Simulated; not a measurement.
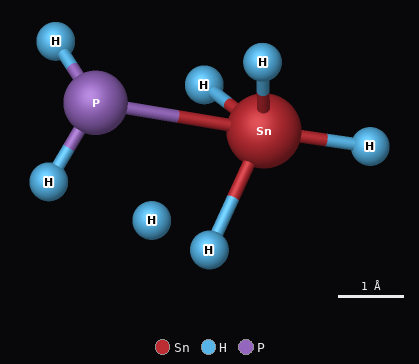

**Figure 1.** The starting structure (ball-and-stick view, seen at a tilt). Sticks mark near contacts.

SnPH$_{7}$: geometry relaxation

- system: SnPH$_{7}$
- method: RHF/def2-SVP

The input holds or restrains some coordinates. It belongs to a series of runs on one base structure; here: pulled along the bonds that form and break, towards end B.

## The program's output
```
The last accepted step is kept in [file] (removed where the run ends without a failure and the disk answers)
Engine: dft, aarch64-unknown-linux-gnu
Functional definition: HF
  exchange = exact_x
  correlation = 0
934 factors; integrals over basis functions are off by at most 5.2e-4 eV
mean field evaluation 1: about -15176.4057 eV, gradient 1.8e1 eV
mean field evaluation 2: about -15176.4104 eV, gradient 1.8e1 eV
mean field evaluation 4: about -15177.9777 eV, gradient 1.7e0 eV
mean field evaluation 8: about -15177.9986 eV, gradient 9.1e-3 eV
mean field evaluation 16: about -15174.7779 eV, gradient 5.9e0 eV
mean field -15177.99862292 eV, -557.7811613754 hartree, gradient 1.2e-5 eV, S^2 0.000000; 0 other end points of the search recorded, 0 dependent functions left out
the calculation of the forces begins
reference -15177.99862292 eV, -557.7811613754 hartree; 22, 22 occupied and 57, 57 virtual orbitals, 934 factors
relax step   1: F+E_penalty+E_count = -15177.99862292 eV  Δ(F+E_penalty+E_count) = +0.000e0 eV  max|allowed force component| = 3.113e0 eV/Å  E_restraint = 19.71410404 eV  max|allowed force component, restraints' pulls added| = 2.849e1 eV/Å  Δτ_max = 0.0000 Å  (45 SCF iters, accepted)
  distance Sn 0 - P 5 = 2.7600 Å
  distance H 8 - H 1 = 1.0286 Å
  distance Sn 0 - H 1 = 2.0900 Å
  distance H 8 - P 5 = 2.0151 Å
these checks for a lower state are left out or cut short: starts, cluster_reference, orbital_swaps, neighbouring_geometries, increment
934 factors; integrals over basis functions are off by at most 4.8e-4 eV
mean field evaluation 32: about -15179.4769 eV, gradient 9.9e-6 eV
mean field -15179.47689418 eV, -557.8354868421 hartree, gradient 9.9e-6 eV, S^2 0.000000; 0 other end points of the search recorded, 0 dependent functions left out
[... from here on the field's lines of each further geometry are left out, up to the last ...]
relax step   2: F+E_penalty+E_count = -15179.47689418 eV  Δ(F+E_penalty+E_count) = -1.478e0 eV  max|allowed force component| = 2.719e0 eV/Å  E_restraint = 7.25972513 eV  max|allowed force component, restraints' pulls added| = 1.598e1 eV/Å  Δτ_max = 0.1908 Å  (32 SCF iters, accepted)
relax step   3: F+E_penalty+E_count = -15180.07894437 eV  Δ(F+E_penalty+E_count) = -6.021e-1 eV  max|allowed force component| = 3.605e0 eV/Å  E_restraint = 1.42747203 eV  max|allowed force component, restraints' pulls added| = 7.476e0 eV/Å  Δτ_max = 0.1944 Å  (31 SCF iters, accepted)
relax step   4: F+E_penalty+E_count = -15181.15567207 eV  Δ(F+E_penalty+E_count) = -1.077e0 eV  max|allowed force component| = 4.510e0 eV/Å  E_restraint = 0.13808225 eV  max|allowed force component, restraints' pulls added| = 4.667e0 eV/Å  Δτ_max = 0.1900 Å  (28 SCF iters, accepted)
relax step   5: F+E_penalty+E_count = -15182.04689853 eV  Δ(F+E_penalty+E_count) = -8.912e-1 eV  max|allowed force component| = 3.087e0 eV/Å  E_restraint = 0.04034298 eV  max|allowed force component, restraints' pulls added| = 2.339e0 eV/Å  Δτ_max = 0.1949 Å  (28 SCF iters, accepted)
relax step   6: F+E_penalty+E_count = -15182.60864413 eV  Δ(F+E_penalty+E_count) = -5.617e-1 eV  max|allowed force component| = 1.667e0 eV/Å  E_restraint = 0.05845539 eV  max|allowed force component, restraints' pulls added| = 8.127e-1 eV/Å  Δτ_max = 0.1934 Å  (25 SCF iters, accepted)
relax step   7: F+E_penalty+E_count = -15182.96503880 eV  Δ(F+E_penalty+E_count) = -3.564e-1 eV  max|allowed force component| = 9.948e-1 eV/Å  E_restraint = 0.08088417 eV  max|allowed force component, restraints' pulls added| = 1.156e0 eV/Å  Δτ_max = 0.1951 Å  (23 SCF iters, accepted)
relax step   8: F+E_penalty+E_count = -15183.17805388 eV  Δ(F+E_penalty+E_count) = -2.130e-1 eV  max|allowed force component| = 1.092e0 eV/Å  E_restraint = 0.06937129 eV  max|allowed force component, restraints' pulls added| = 7.705e-1 eV/Å  Δτ_max = 0.1997 Å  (24 SCF iters, accepted)
relax step   9: F+E_penalty+E_count = -15183.30627250 eV  Δ(F+E_penalty+E_count) = -1.282e-1 eV  max|allowed force component| = 1.218e0 eV/Å  E_restraint = 0.06026345 eV  max|allowed force component, restraints' pulls added| = 4.961e-1 eV/Å  Δτ_max = 0.1999 Å  (25 SCF iters, accepted)
relax step  10: F+E_penalty+E_count = -15183.41895177 eV  Δ(F+E_penalty+E_count) = -1.127e-1 eV  max|allowed force component| = 8.933e-1 eV/Å  E_restraint = 0.12310786 eV  max|allowed force component, restraints' pulls added| = 2.278e0 eV/Å  Δτ_max = 0.1932 Å  (26 SCF iters, accepted)
relax step  11: F+E_penalty+E_count = -15183.43792888 eV  Δ(F+E_penalty+E_count) = -1.898e-2 eV  max|allowed force component| = 1.236e0 eV/Å  E_restraint = 0.05209629 eV  max|allowed force component, restraints' pulls added| = 5.031e-1 eV/Å  Δτ_max = 0.1911 Å  (22 SCF iters, accepted)
the calculation of the forces begins
reference -15183.45682487 eV, -557.9817465971 hartree; 22, 22 occupied and 57, 57 virtual orbitals, 934 factors
relax step  12: F+E_penalty+E_count = -15183.45682487 eV  Δ(F+E_penalty+E_count) = -1.890e-2 eV  max|allowed force component| = 1.241e0 eV/Å  E_restraint = 0.04798040 eV  max|allowed force component, restraints' pulls added| = 6.200e-2 eV/Å  Δτ_max = 0.2000 Å  (23 SCF iters, accepted)
```

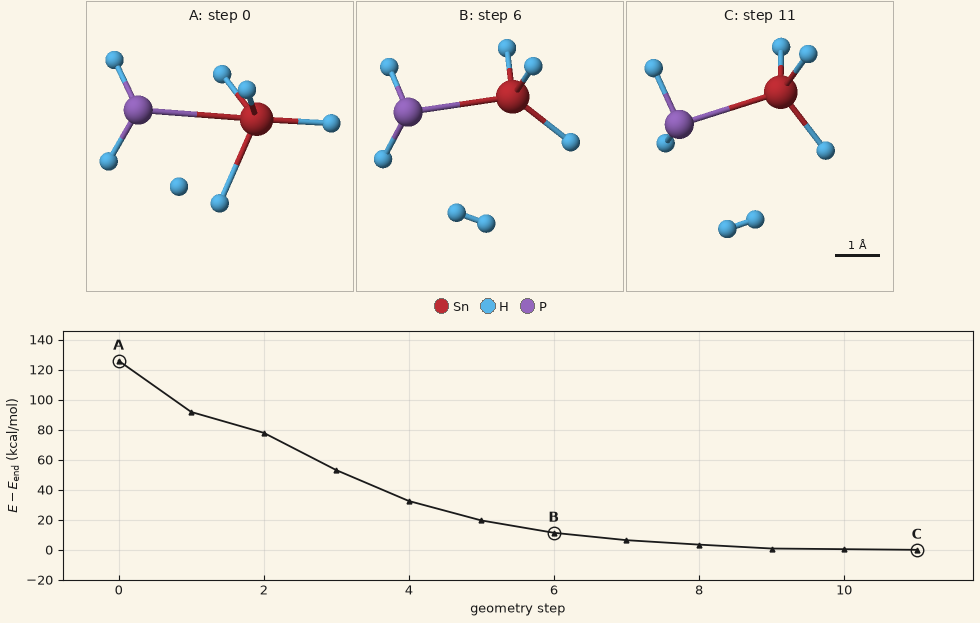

**Figure 2.** Frames of the restrained relaxation (ball-and-stick view, seen on its broad side) above the curves, on which the letters mark them (the first geometry is step 0 here and step 1 in the log).

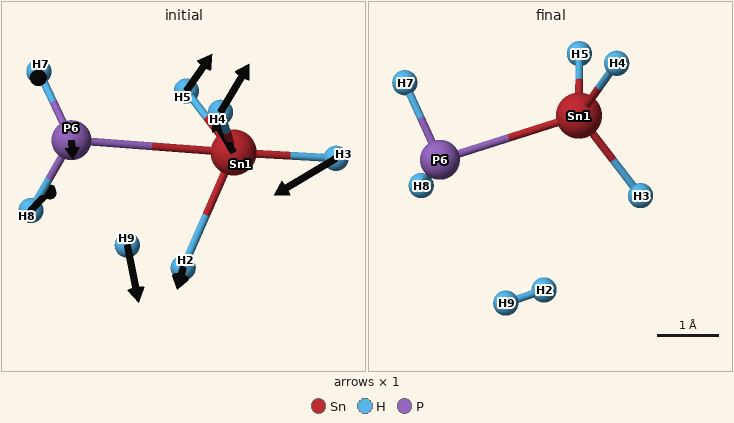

**Figure 3.** Before (left) and after (right) the restrained relaxation, at one scale (ball-and-stick view, seen on its broad side). The black arrows give the displacements, at true length. Over 11 geometry steps the energy falls by 125.9 kcal/mol. The largest force component goes from 3.1 to 1.2 eV/Å. The largest move after the best rigid fit is that of H3, 1.21 Å. Largest moves by element: H 1.21 Å, Sn 0.71 Å, P 0.33 Å. Among the contacts that change: Sn1–H2 2.090 → 2.952 Å, H2–H9 1.029 → 0.711 Å, Sn1–P6 2.760 → 2.481 Å, Sn1–H3 1.740 → 1.706 Å. New bonds form: H2–H9 (1.03 → 0.71 Å). Among the angles that change: H3–Sn1–P6 178.9° → 111.6°, H5–Sn1–P6 70.0° → 110.8°, H4–Sn1–P6 70.0° → 108.7°. (Atoms are counted from 1 in the order of the input.)

```
  distance Sn 0 - P 5 = 2.4807 Å
  distance H 8 - H 1 = 0.7106 Å
  distance Sn 0 - H 1 = 2.9521 Å
  distance H 8 - P 5 = 2.6279 Å
934 factors; integrals over basis functions are off by at most 3.6e-4 eV
mean field -15183.45682487 eV, -557.9817465971 hartree, gradient 1.9e-5 eV, S^2 0.000000; 1 other end points of the search recorded, 0 dependent functions left out
the calculation of the forces begins
reference -15183.45682487 eV, -557.9817465971 hartree; 22, 22 occupied and 57, 57 virtual orbitals, 934 factors
Total energy: -15183.45682487 eV, -557.9817465971 hartree
Atom 0 at    -0.575319    -0.063951    -0.419840 Å, force     0.385373    -0.125829    -0.721225 eV/Å
Atom 1 at     0.009543     0.191312     2.462426 Å, force     1.240833    -0.236154    -0.580655 eV/Å
Atom 2 at     0.924599    -0.028444     0.392684 Å, force     0.000404     0.009353    -0.007279 eV/Å
Atom 3 at    -0.659396     1.270659    -1.485262 Å, force    -0.012155     0.026152    -0.002188 eV/Å
Atom 4 at    -0.649833    -1.506146    -1.344010 Å, force     0.014244     0.019115     0.001433 eV/Å
Atom 5 at    -2.477131     0.065726     1.167738 Å, force    -0.650404     0.021521     0.223215 eV/Å
Atom 6 at    -3.459434    -0.324907     0.230556 Å, force    -0.033776    -0.021221    -0.043460 eV/Å
Atom 7 at    -2.286331    -1.228157     1.703669 Å, force    -0.014483     0.020174     0.007104 eV/Å
Atom 8 at    -0.527196     0.311808     2.912240 Å, force    -0.930038     0.286888     1.123055 eV/Å
Dipole moment:     0.025238    -0.122699    -0.047738 e Å
```

## Trajectory as extended XYZ (Å, eV, eV/Å), 12 frames, from step=1 to step=12
```
9
Properties=species:S:1:pos:R:3:forces:R:3 step=1 energy=-15177.99862
Sn    0.0000    0.0000    0.0000   -2.2465  -0.1182  -1.8044
H     0.0000    0.0000    2.0900   -1.6851   0.2009   0.6719
H     1.6408    0.0000   -0.5794    0.2352   0.0363   0.9867
H    -0.8195    1.4198   -0.5794    1.1823  -0.0068  -0.0046
H    -0.8195   -1.4198   -0.5794    1.3132  -0.1018  -0.1049
P    -2.6192    0.0000    0.8703   -1.6892   1.9290   0.6530
H    -3.3856   -0.8853    0.0670    0.4627  -0.7179   0.7005
H    -2.6690   -0.4268    2.2237   -0.6854  -0.5572   0.1606
H    -1.0285    0.0000    2.1074    3.1128  -0.6642  -1.2587
9
Properties=species:S:1:pos:R:3:forces:R:3 step=2 energy=-15179.47689
Sn   -0.0997   -0.0012   -0.1591   -1.0698  -0.3308  -1.1577
H    -0.0541    0.0024    2.2729   -1.4031   0.1243   0.7163
H     1.6400    0.0004   -0.5680   -0.6750  -0.0322   1.3098
H    -0.8102    1.4262   -0.5834    0.5419   1.0492  -1.0291
H    -0.8087   -1.4276   -0.5846    0.6706  -1.1381  -1.4036
P    -2.6464    0.0219    0.7998   -0.4882   1.5686   1.8648
H    -3.3865   -0.9001    0.0674    0.0509  -0.9554   0.1648
H    -2.6761   -0.4264    2.2058   -0.3467  -0.2809  -1.2678
H    -0.8587   -0.0076    2.1695    2.7194  -0.0048   0.8025
9
Properties=species:S:1:pos:R:3:forces:R:3 step=3 energy=-15180.07894
Sn   -0.2167   -0.0090   -0.2935    0.8199  -0.1451  -0.0298
H    -0.0612    0.0033    2.4275    3.6046   0.1127   1.1261
H     1.6090   -0.0015   -0.5320   -1.3332  -0.0584   1.0987
H    -0.8072    1.4623   -0.6224    0.2321   1.4776  -1.4453
H    -0.8034   -1.4676   -0.6366    0.1927  -1.7072  -1.8309
P    -2.6338    0.0464    0.7347   -0.6645   1.1247   3.0017
H    -3.3834   -0.9159    0.0681    0.2011  -0.9190  -0.0363
H    -2.6779   -0.4302    2.1631   -0.2204   0.1181  -1.8066
H    -0.7260    0.0001    2.3113   -2.8324  -0.0033  -0.0776
9
Properties=species:S:1:pos:R:3:forces:R:3 step=4 energy=-15181.15567
Sn   -0.3308   -0.0216   -0.3392    0.8476  -0.1077   0.1268
H    -0.0037    0.0157    2.5467    4.5096   0.2494   1.2552
H     1.4774   -0.0087   -0.4018   -1.1440  -0.0764   0.8824
H    -0.7881    1.5140   -0.7626    0.2601   0.7069  -1.3417
H    -0.7885   -1.5337   -0.8142    0.1802  -0.8095  -1.4808
P    -2.6248    0.0991    0.7502   -1.0551   0.4509   2.6204
H    -3.2966   -0.9353    0.0827    0.2664  -0.4684   0.0135
H    -2.6972   -0.4293    2.1448    0.0869   0.2392  -1.6037
H    -0.6482   -0.0124    2.4135   -3.9516  -0.1842  -0.4721
9
Properties=species:S:1:pos:R:3:forces:R:3 step=5 energy=-15182.04690
Sn   -0.4131   -0.0262   -0.3280    0.6959  -0.1161  -0.5168
H     0.0563    0.0300    2.6009    3.0871   0.2873   0.9006
H     1.3532   -0.0198   -0.2520   -0.7897  -0.0610   0.7906
H    -0.7539    1.5373   -0.9246    0.2290  -0.1101  -0.8884
H    -0.7643   -1.5588   -0.9878    0.1761   0.0950  -0.8444
P    -2.6367    0.1394    0.7974   -1.2542  -0.0523   1.8354
H    -3.2339   -0.9431    0.1068    0.2048  -0.0271   0.1254
H    -2.6994   -0.4453    2.1436    0.2618   0.2282  -1.1990
H    -0.6087   -0.0257    2.4639   -2.6108  -0.2440  -0.2034
9
Properties=species:S:1:pos:R:3:forces:R:3 step=6 energy=-15182.60864
Sn   -0.4606   -0.0268   -0.3208    0.4794  -0.0553  -0.9919
H     0.0922    0.0359    2.5890    1.6670   0.1709   0.4671
H     1.2597   -0.0296   -0.0831   -0.5104  -0.0386   0.6637
H    -0.7258    1.5064   -1.0828    0.1780  -0.4122  -0.4546
H    -0.7456   -1.5260   -1.1369    0.1385   0.3783  -0.3633
P    -2.6469    0.1634    0.8556   -1.1196  -0.1920   0.9873
H    -3.2063   -0.9313    0.1413    0.0720   0.1768   0.1594
H    -2.6583   -0.4778    2.1454    0.2961   0.1020  -0.6964
H    -0.6090   -0.0261    2.5124   -1.2011  -0.1299   0.2287
9
Properties=species:S:1:pos:R:3:forces:R:3 step=7 energy=-15182.96504
Sn   -0.5008   -0.0248   -0.3418    0.5369  -0.0158  -0.9948
H     0.1048    0.0392    2.5455    0.8567   0.0893   0.2769
H     1.1721   -0.0376    0.0911   -0.4577  -0.0165   0.4275
H    -0.6982    1.4532   -1.2219    0.1295  -0.3455  -0.2056
H    -0.7302   -1.4745   -1.2529    0.0993   0.2715  -0.1504
P    -2.6431    0.1729    0.9059   -0.9860  -0.0961   0.4408
H    -3.2137   -0.9003    0.1711   -0.0479   0.1919   0.1301
H    -2.5739   -0.5283    2.1385    0.2653  -0.0457  -0.3391
H    -0.6175   -0.0119    2.5847   -0.3961  -0.0331   0.4145
9
Properties=species:S:1:pos:R:3:forces:R:3 step=8 energy=-15183.17805
Sn   -0.5398   -0.0244   -0.3587    0.6457  -0.0174  -0.9188
H     0.1118    0.0624    2.5242    1.0922   0.1133   0.1941
H     1.0697   -0.0439    0.2624   -0.4193  -0.0030   0.1657
H    -0.6616    1.3953   -1.3243    0.0893  -0.1452  -0.0904
H    -0.7077   -1.4315   -1.3289    0.0641   0.0651  -0.0649
P    -2.6438    0.1759    0.9435   -0.8180  -0.0592   0.4160
H    -3.2800   -0.8438    0.1937   -0.0657   0.1255   0.0670
H    -2.4482   -0.6132    2.1024    0.0879  -0.0501  -0.2752
H    -0.6006    0.0111    2.6058   -0.6762  -0.0288   0.5065
9
Properties=species:S:1:pos:R:3:forces:R:3 step=9 energy=-15183.30627
Sn   -0.5649   -0.0342   -0.3729    0.5074  -0.0435  -0.9197
H     0.1192    0.1171    2.4997    1.2178   0.1399   0.0347
H     0.9814   -0.0400    0.3599   -0.1849  -0.0028   0.0650
H    -0.6420    1.3468   -1.3914    0.0442  -0.0606  -0.0270
H    -0.6820   -1.4379   -1.3532    0.0319   0.0096   0.0066
P    -2.6185    0.1724    1.0063   -0.6820  -0.1152   0.3406
H    -3.3543   -0.7156    0.1834   -0.0578   0.1285   0.0585
H    -2.3654   -0.7773    2.0240    0.0060  -0.0235  -0.2167
H    -0.5739    0.0564    2.6643   -0.8826  -0.0325   0.6581
9
Properties=species:S:1:pos:R:3:forces:R:3 step=10 energy=-15183.41895
Sn   -0.5662   -0.0423   -0.4182    0.3425  -0.1265  -0.7633
H     0.0744    0.1270    2.4582    0.0229   0.0424   0.3533
H     0.9358   -0.0392    0.3855   -0.0102   0.0016   0.0346
H    -0.6222    1.3215   -1.4555   -0.0022  -0.0243   0.0127
H    -0.6595   -1.4549   -1.3837    0.0248  -0.0071   0.0031
P    -2.5504    0.1457    1.0675   -0.8933  -0.4696   0.2171
H    -3.4274   -0.5858    0.1993    0.2375   0.3064   0.2585
H    -2.3069   -0.9468    1.9519   -0.0105   0.2000  -0.3793
H    -0.5781    0.1627    2.8153    0.2887   0.0771   0.2634
9
Properties=species:S:1:pos:R:3:forces:R:3 step=11 energy=-15183.43793
Sn   -0.5803   -0.0667   -0.4121    0.3904   0.0464  -0.8467
H     0.0362    0.1792    2.4673    1.2364  -0.0724  -0.4288
H     0.9180   -0.0583    0.3996   -0.0034  -0.0181   0.0279
H    -0.6328    1.2955   -1.4509    0.0163  -0.0069  -0.0104
H    -0.6627   -1.4728   -1.3864   -0.0088  -0.0305   0.0366
P    -2.5274    0.1282    1.1126   -0.6034  -0.4668   0.2742
H    -3.4488   -0.4737    0.2109    0.0888   0.1270   0.1168
H    -2.2439   -1.0747    1.8247   -0.1654   0.2471  -0.1688
H    -0.5589    0.2313    2.8546   -0.9507   0.1743   0.9993
9
Properties=species:S:1:pos:R:3:forces:R:3 step=12 energy=-15183.45682
Sn   -0.5753   -0.0640   -0.4198    0.3854  -0.1258  -0.7212
H     0.0095    0.1913    2.4624    1.2408  -0.2362  -0.5807
H     0.9246   -0.0284    0.3927    0.0004   0.0094  -0.0073
H    -0.6594    1.2707   -1.4853   -0.0122   0.0262  -0.0022
H    -0.6498   -1.5061   -1.3440    0.0142   0.0191   0.0014
P    -2.4771    0.0657    1.1677   -0.6504   0.0215   0.2232
H    -3.4594   -0.3249    0.2306   -0.0338  -0.0212  -0.0435
H    -2.2863   -1.2282    1.7037   -0.0145   0.0202   0.0071
H    -0.5272    0.3118    2.9122   -0.9300   0.2869   1.1231
```

The run was set up as follows.

## Input file
```yaml
crystal:
  periodic: [false, false, false]
  atoms:
    - { symbol: Sn, position_ang: [0.0, 0.0, 0.0] }
    - { symbol: H, position_ang: [0.0, 0.0, 2.09] }
    - { symbol: H, position_ang: [1.6408, 0.0, -0.5794] }
    - { symbol: H, position_ang: [-0.8195, 1.4198, -0.5794] }
    - { symbol: H, position_ang: [-0.8195, -1.4198, -0.5794] }
    - { symbol: P, position_ang: [-2.6192, 0.0, 0.8703] }
    - { symbol: H, position_ang: [-3.3856, -0.8853, 0.067] }
    - { symbol: H, position_ang: [-2.669, -0.4268, 2.2237] }
    - { symbol: H, position_ang: [-1.0285, 0.0, 2.1074] }
basis:
  gaussian: { orbitals: def2-SVP }
hamiltonian:
  xc: hf
relax:
  f_tol: 0.15
  max_steps: 25
  restrain:
    - { distance: [0, 5], at: 2.46, k: 30.0 }
    - { distance: [8, 1], at: 0.66, k: 30.0 }
    - { distance: [0, 1], at: 2.94, k: 30.0 }
    - { distance: [8, 5], at: 2.62, k: 30.0 }
```

Launched with:
```bash
dft run input.yaml --threads 1 --pin off --max-ram 2048MiB --backend cpu --events-out ev --progress --plain --runs-dir out
```

## Key numbers

| quantity | value |
| --- | --- |
| outcome | converged under the restraints of the input |
| total energy | −15183.4568 eV |
| mean-field energy | −15183.4568 eV |
| largest force (length of the vector) at the end, held atoms and coordinates included | 1.486 eV/Å |
| hardware | 1 thread of Arm Neoverse V1, 24 GiB of memory available, shared host |
| wall time | 25 s |
| peak memory | 0.15 GiB |
